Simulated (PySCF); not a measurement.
Run report: C$_{4}$H$_{12}$BNO$_{2}$, NMR shielding calculation

The run: NMR shielding calculation of C$_{4}$H$_{12}$BNO$_{2}$, SMILES CN(C)CCB(O)O. Method and program: GIAO wB97X-D/ANO-RCC-VDZP NMR shielding, non-relativistic, gas phase (PySCF 2.14.0).

Some settings of this run were made unusual or wrong on purpose. The geometry comes from this level: GFN2-xTB, altered.

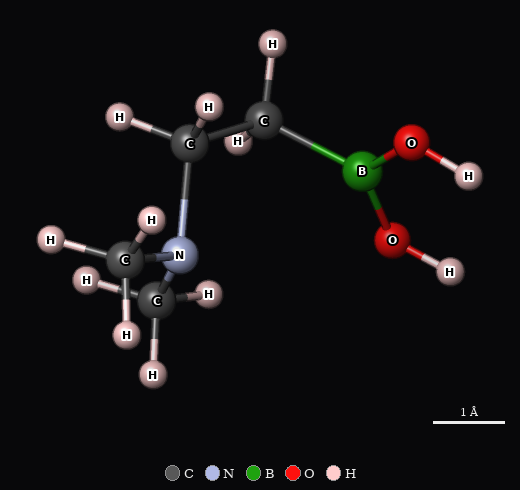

Figure 1. The structure as given in the input (ball-and-stick view, seen at a tilt). Bond lengths as drawn: B–C 1.60 Å, B–O 1.35 to 1.36 Å, C–C 1.53 Å, C–H 1.09 to 1.11 Å, C–N 1.16 to 1.59 Å and H–O 0.96 Å.

Input file:
```
{"job": {"kind": "nmr", "xc": "wB97X-D", "basis": "ANO-RCC-VDZP", "pop": false, "scf": {"max_cycle": 74}}, "charge": 0, "multiplicity": 1}
C     -1.467014    -0.723182     0.478437
N     -0.955689     0.194895    -0.009245
C     -1.792278     1.465819    -0.414521
C     -0.079837     0.073977    -1.328555
C      1.093352    -0.871568    -1.040550
B      1.944868    -0.366334     0.215032
O      2.648580     0.783422     0.095523
O      1.932852    -1.120523     1.341548
H     -2.028804    -0.392253     1.351083
H     -2.159691    -1.236686    -0.209096
H     -0.703757    -1.423968     0.805869
H     -2.556181     1.154802    -1.146845
H     -1.273141     2.339256    -0.807324
H     -2.295517     1.748530     0.509417
H      0.325500     1.005287    -1.730795
H     -0.740504    -0.374813    -2.095412
H      1.714213    -0.900700    -1.936397
H      0.725388    -1.882105    -0.870806
H      3.112472     1.095697     0.873540
H      2.422207    -0.788393     2.095972
```

The first line tells a small driver script what to run in PySCF; the rest is the geometry in Å.

Run on 1 CPU thread, shared host.

Launched with:
```bash
OMP_NUM_THREADS=1 python <driver script> task.json out
```

What the program printed:
```
final grid: 153912 points
cycle   1  E = -389.5167929945  dE =  1.538e+00  |g| = 8.808e-01  |ddm| = 6.008e+00
cycle   2  E = -389.5164495676  dE =  3.434e-04  |g| = 9.400e-01  |ddm| = 1.330e+00
cycle   3  E = -389.6784410740  dE = -1.620e-01  |g| = 5.417e-02  |ddm| = 6.308e-01
cycle   4  E = -389.6790565196  dE = -6.154e-04  |g| = 2.837e-02  |ddm| = 7.588e-02
cycle   5  E = -389.6792336498  dE = -1.771e-04  |g| = 8.796e-03  |ddm| = 3.195e-02
cycle   6  E = -389.6792503190  dE = -1.667e-05  |g| = 2.540e-03  |ddm| = 1.241e-02
cycle   7  E = -389.6792520763  dE = -1.757e-06  |g| = 7.131e-04  |ddm| = 3.554e-03
cycle   8  E = -389.6792522994  dE = -2.232e-07  |g| = 1.626e-04  |ddm| = 2.253e-03
cycle   9  E = -389.6792523160  dE = -1.653e-08  |g| = 8.971e-05  |ddm| = 7.131e-04
cycle  10  E = -389.6792523193  dE = -3.295e-09  |g| = 2.720e-05  |ddm| = 2.670e-04
cycle  11  E = -389.6792523196  dE = -3.054e-10  |g| = 1.364e-05  |ddm| = 8.056e-05
converged SCF energy = -389.6792523196

GIAO shielding tensors (ppm)
atom      isotropic    diamagn.    paramagn.     s11        s22        s33       span
  0 C      159.643     244.765     -85.122    133.002    158.895    187.033     54.031
  1 N      199.118     312.703    -113.585    122.202    200.146    275.005    152.803
  2 C      128.640     238.744    -110.103     85.491    110.031    190.399    104.909
  3 C      119.264     241.507    -122.243     93.821     95.336    168.634     74.813
  4 C      176.348     239.947     -63.599    162.673    178.150    188.221     25.547
  5 B       78.305     199.458    -121.154     59.976     75.635     99.303     39.327
  6 O      228.284     375.608    -147.324    148.011    266.228    270.613    122.602
  7 O      221.358     375.287    -153.929    138.985    254.976    270.113    131.127
  8 H       28.269      31.534      -3.264     23.423     26.136     35.248     11.825
  9 H       29.224      30.717      -1.493     24.186     25.571     37.915     13.729
 10 H       27.519      33.352      -5.833     21.446     28.284     32.827     11.380
 11 H       29.846      29.027       0.819     26.411     28.574     34.553      8.142
 12 H       29.125      30.769      -1.643     25.411     27.507     34.459      9.049
 13 H       29.847      30.063      -0.216     26.556     26.961     36.023      9.467
 14 H       28.518      32.836      -4.317     24.046     29.933     31.577      7.531
 15 H       29.762      31.107      -1.345     25.442     30.868     32.975      7.533
 16 H       31.193      28.907       2.286     27.156     28.944     37.480     10.324
 17 H       30.609      31.513      -0.904     27.521     29.300     35.005      7.484
 18 H       28.168      34.426      -6.258     22.311     22.792     39.401     17.089
 19 H       28.129      34.494      -6.365     22.354     22.494     39.539     17.185
```

What the run reported:

```csv
quantity,value
outcome,converged
total energy,−389.679252 hartree
HOMO,−7.17 eV
LUMO,1.54 eV
dipole moment,2.46 D
"isotropic shielding, C",119.3 to 176.3 ppm
"isotropic shielding, N",199.1 ppm
"isotropic shielding, B",78.3 ppm
"isotropic shielding, O",221.4 to 228.3 ppm
"isotropic shielding, H",27.5 to 31.2 ppm
wall time,84 s
peak memory,1.1 GiB
```

Diagnosis:

Some settings of this run were drawn to be unusual or wrong. It converged; results that depend on the unusual settings are not reference values.

Hardware: one thread of Intel Xeon Platinum 8488C. The machine was shared with other jobs.
